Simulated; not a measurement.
**CH2ClNSi (SMILES N#C[SiH2]Cl): density, localisation and related maps**

Input file:

```
crystal:
  periodic: [false, false, false]
  atoms:
    - {symbol: N, position_ang: [0.718149, -2.181705, 0.872094]}
    - {symbol: C, position_ang: [0.411696, -1.147525, 0.468741]}
    - {symbol: Si, position_ang: [-0.051471, 0.521349, -0.167758]}
    - {symbol: Cl, position_ang: [-1.890810, 0.388920, -1.027953]}
    - {symbol: H, position_ang: [0.935076, 0.906492, -1.158157]}
    - {symbol: H, position_ang: [-0.097527, 1.441892, 0.983759]}
basis:
  gaussian: {orbitals: def2-TZVPP}
hamiltonian: {xc: pbe0, dispersion: d4}
output: {forces: true, orbitals: {seedname: orbitals}}
```

Run with:

```sh
dft run in.yaml --threads 2 --pin off --events-out ev --progress --plain --max-ram 4352MiB
```

A point of a scan, not a minimum; geometry: constrained relaxation at PBE0-D4/def2-TZVP.

These are results of an electronic-structure code, RKS PBE0-D4/def2-TZVPP, not measurements.

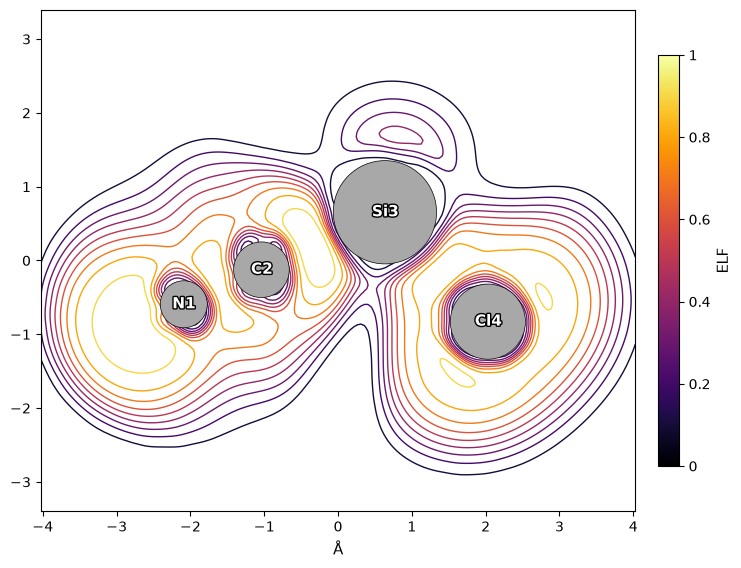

Figure 1. Electron localisation function on the plane of atoms C2, Si3 and Cl4. Grey discs cover the atomic cores.

**What does the map show?**

The section cuts through N, C, Si and Cl sites.
C–N (1.15 Å): the ELF peaks at about 0.85 between the atoms; a short, multiple covalent bond.
C–Si (1.85 Å): the ELF peaks at about 0.95 between the atoms (localised, covalent bonding).
Si–Cl (2.03 Å): the ELF peaks at about 0.90 between the atoms; a shared but strongly polarised pair.
The ELF also peaks beside Cl4 and N1, away from the bonds: lone-pair regions.

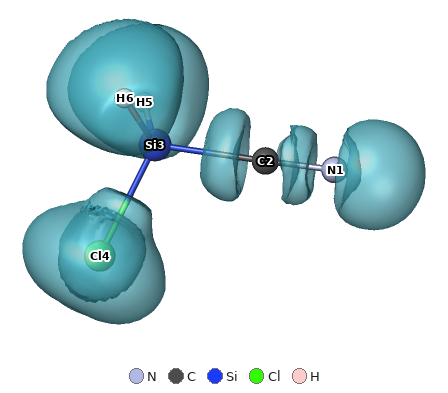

Figure 2. Isosurface of the electron localisation function at 0.8 (cyan), seen across its widest extent. Only the valence region is drawn (cores and ρ < 0.01 e/Å³ removed).

**Identify the bonds, lone pairs and shells in this picture.**

The ELF exceeds this value in one region between bonded C–N atoms (shared pairs), one region between bonded C–Si atoms (shared pairs), two regions around hydrogen nuclei, one region on Cl in which the atom's valence shell and bonds are merged and one lobe on N, pointing away from the bonds (lone pairs).

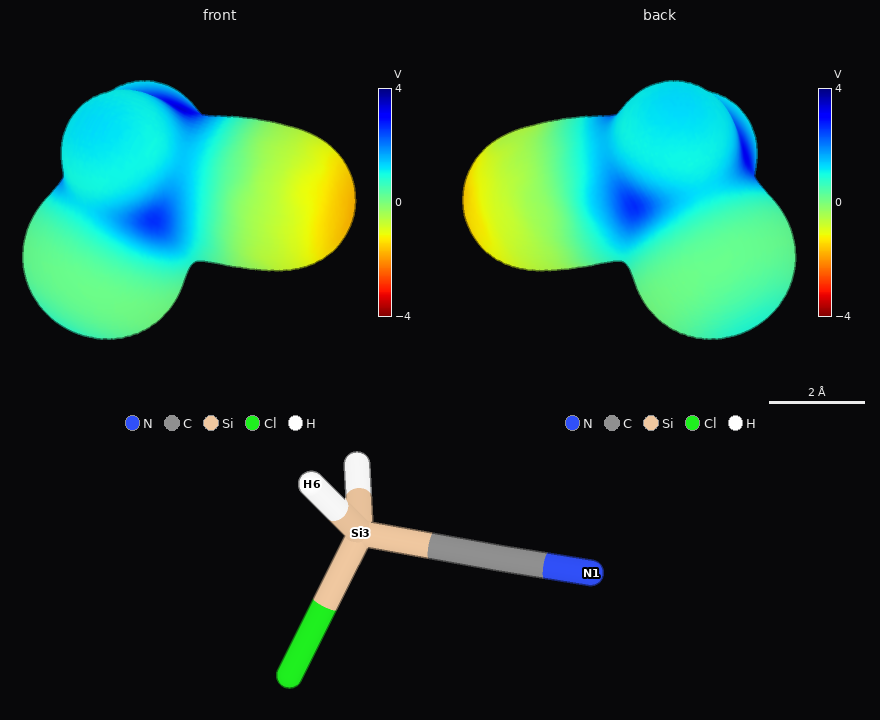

Figure 3. The electrostatic potential painted on the density surface at 0.004 e/bohr³, seen from the front and from behind; red is negative and blue positive. The bare structure is drawn below in the same view.

**Where is the surface potential most negative and most positive?**

The most negative region (about −1.7 V, or −39 kcal/mol for a unit charge) lies over N1, the most positive (about +3.1 V, or +71 kcal/mol for a unit charge) over Si3. Cl4 shows a σ-hole: about +0.9 V, or +21 kcal/mol for a unit charge at the tip opposite its bond, against about +0.2 V on its flanks. N1 is a likely acceptor of a hydrogen bond.

The run behind this (6 atoms in its input) took 3 s on 2 threads of Arm Neoverse V2. The host was shared, so the time is rough. The program was a development build.
